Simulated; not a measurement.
**CAM-B3LYP/6-31G(d) (spherical functions) run of C6H6S (benzenethiol)**

Aim: the energy change on altering one bond length of C6H6S (benzenethiol) at CAM-B3LYP/6-31G* (spherical functions), from 2 runs. 

Program for the calculation: unnamed code.

48 further runs of the same task are left out: 48 set aside as unsound or not needed. Runs told in other sessions of the task aren't counted.

## (1) The molecule

C6H6S has 13 atoms, charge 0, and is taken as a singlet. SMILES: `Sc1ccccc1`. The shape is that of a PBE0-D4/def2-TZVP optimisation. This is one conformer, not always the lowest.

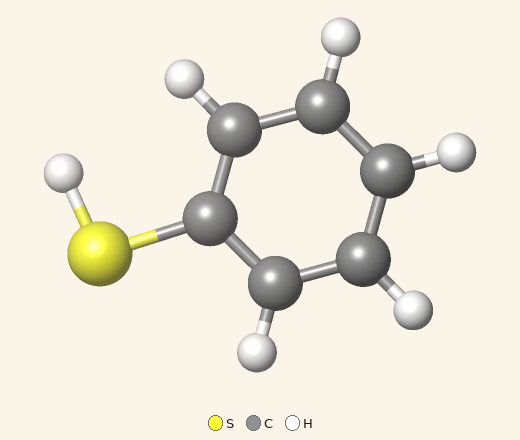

The structure, seen from a chosen angle (sulfur yellow, carbon grey, hydrogen white).

## (2) A single-point energy at CAM-B3LYP/6-31G(d) (spherical functions)

File run.yaml:

```yaml
crystal:
  periodic: [false, false, false]
  atoms:
    - symbol: S
      position_ang: [-0.062600, -2.200610, 1.801610]
    - symbol: C
      position_ang: [-0.000050, -0.836960, 0.693150]
    - symbol: C
      position_ang: [1.217680, -0.176770, 0.547240]
    - symbol: C
      position_ang: [1.323080, 0.903610, -0.312210]
    - symbol: C
      position_ang: [0.222260, 1.339350, -1.034960]
    - symbol: C
      position_ang: [-0.989430, 0.681260, -0.888850]
    - symbol: C
      position_ang: [-1.105230, -0.400620, -0.031310]
    - symbol: H
      position_ang: [-1.356920, -2.496730, 1.613870]
    - symbol: H
      position_ang: [2.083530, -0.510680, 1.108170]
    - symbol: H
      position_ang: [2.276840, 1.408260, -0.416290]
    - symbol: H
      position_ang: [0.308070, 2.184930, -1.706610]
    - symbol: H
      position_ang: [-1.858380, 1.010610, -1.447280]
    - symbol: H
      position_ang: [-2.058830, -0.905630, 0.073490]
basis:
  gaussian:
    orbitals: 6-31G_st_-spherical.json
hamiltonian:
  xc: {name: CAM-B3LYP}
accuracy: high
output: {orbitals: {seedname: orbitals}}
```

The basis set 6-31G* is read from a file made from the Basis Set Exchange's data (not shown).

Run with:

```
$ dft run run.yaml --threads 1 --pin off --max-ram 3480MiB --events-out events.jsonl --progress --plain --runs-dir runs
```

Log:

```text
Warning: RAYON_NUM_THREADS=1 ignored (pool sized by the plan → 1); use --threads N
Functional definition: CAM-B3LYP
  name "CAM-B3LYP"
  parameter alpha = 0.19
  parameter beta = 0.46
  parameter omega = 0.33/bohr
  parameter ac = 0.81
  exchange = (1 - alpha - beta)*b88_x + beta*b88_x_sr(omega) + alpha*exact_x + beta*exact_x_lr(omega)
  correlation = (1 - ac)*vwn5_c + ac*lyp_c
2797 factors; integrals over basis functions are off by at most 4.0e-9 eV
519 factors; integrals over basis functions are off by at most 2.7e-9 eV
mean field evaluation 1: about -17146.2591 eV, gradient 3.9e1 eV
mean field evaluation 2: about -17147.6492 eV, gradient 3.3e1 eV
mean field evaluation 4: about -17150.4111 eV, gradient 1.4e0 eV
mean field evaluation 8: about -17150.6993 eV, gradient 8.4e-2 eV
mean field evaluation 16: about -17150.6993 eV, gradient 1.1e-4 eV
mean field -17150.69930961 eV, -630.2765744668 hartree, gradient 4.2e-8 eV, S^2 0.000000; 0 other end points of the search recorded, 0 dependent functions left out
reference -17150.69932942 eV, -630.2765751945 hartree; 29, 29 occupied and 85, 85 virtual orbitals, 2797 factors
Total energy: -17150.69932942 eV, -630.2765751945 hartree
```

It took 13 s on 1 thread of Intel Xeon Platinum 8488C (Sapphire Rapids), shared host; peak memory 0.6 GiB.

## (3) The distorted shape at the same level

File molecule.yaml:

```yaml
crystal:
  periodic: [false, false, false]
  atoms:
    - {symbol: S, position_ang: [-0.205702, -2.276328, 1.817226]}
    - {symbol: C, position_ang: [-0.143152, -0.912678, 0.708766]}
    - {symbol: C, position_ang: [1.074578, -0.252488, 0.562856]}
    - {symbol: C, position_ang: [1.179978, 0.827892, -0.296594]}
    - {symbol: C, position_ang: [0.079158, 1.263632, -1.019344]}
    - {symbol: C, position_ang: [-1.132532, 0.605542, -0.873234]}
    - {symbol: C, position_ang: [-1.248332, -0.476338, -0.015694]}
    - {symbol: H, position_ang: [-1.500022, -2.572448, 1.629486]}
    - {symbol: H, position_ang: [1.940428, -0.586398, 1.123786]}
    - {symbol: H, position_ang: [2.276840, 1.408260, -0.416290]}
    - {symbol: H, position_ang: [0.164968, 2.109212, -1.690994]}
    - {symbol: H, position_ang: [-2.001482, 0.934892, -1.431664]}
    - {symbol: H, position_ang: [-2.201932, -0.981348, 0.089106]}
basis:
  gaussian: {orbitals: 6-31G_st_-spherical.json}
total_charge: 0
output: {orbitals: {seedname: orbitals}}
hamiltonian: {xc: {name: CAM-B3LYP}}
accuracy: high
```

The basis set 6-31G* is read from a file made from the Basis Set Exchange's data (not shown).

Run with:

```
$ dft run molecule.yaml --threads 1 --pin off --max-ram 3480MiB --events-out events.jsonl --progress --plain --runs-dir runs
```

Log, cut to the lines that bear on the results:

```text
Warning: RAYON_NUM_THREADS=1 ignored (pool sized by the plan → 1); use --threads N
[... 8 set-up lines as earlier in the session ...]
2799 factors; integrals over basis functions are off by at most 4.1e-9 eV
521 factors; integrals over basis functions are off by at most 2.2e-9 eV
mean field evaluation 1: about -17145.8562 eV, gradient 3.9e1 eV
mean field evaluation 2: about -17147.1109 eV, gradient 3.4e1 eV
mean field evaluation 4: about -17150.0730 eV, gradient 1.4e0 eV
mean field evaluation 8: about -17150.3553 eV, gradient 9.6e-2 eV
mean field evaluation 16: about -17150.3553 eV, gradient 1.0e-4 eV
mean field -17150.35530848 eV, -630.2639326581 hartree, gradient 4.1e-8 eV, S^2 0.000000; 0 other end points of the search recorded, 0 dependent functions left out
reference -17150.35532848 eV, -630.2639333934 hartree; 29, 29 occupied and 85, 85 virtual orbitals, 2799 factors
Total energy: -17150.35532848 eV, -630.2639333934 hartree
```

It took 13 s on 1 thread of Intel Xeon Platinum 8488C (Sapphire Rapids), shared host; peak memory 0.6 GiB.

## (4) What came out

At CAM-B3LYP/6-31G* (spherical functions):

| quantity | value |
| --- | --- |
| first shape: total energy | -630.27658 Eh |
| first shape: HOMO energy | -7.32 eV |
| first shape: LUMO energy | 1.26 eV |
| first shape: HOMO–LUMO gap | 8.58 eV |
| distorted shape: total energy | -630.26393 Eh |
| distorted shape: HOMO energy | -7.35 eV |
| distorted shape: LUMO energy | 1.24 eV |
| distorted shape: HOMO–LUMO gap | 8.59 eV |
| energy change with the C4–H10 bond stretched from 1.084 to 1.247 Å | 0.344 eV |

What this shows: With the C4–H10 bond stretched from 1.084 to 1.247 Å the energy rises by 0.34 eV (7.9 kcal/mol). The first shape isn't relaxed at this level, so the change isn't measured from a minimum.
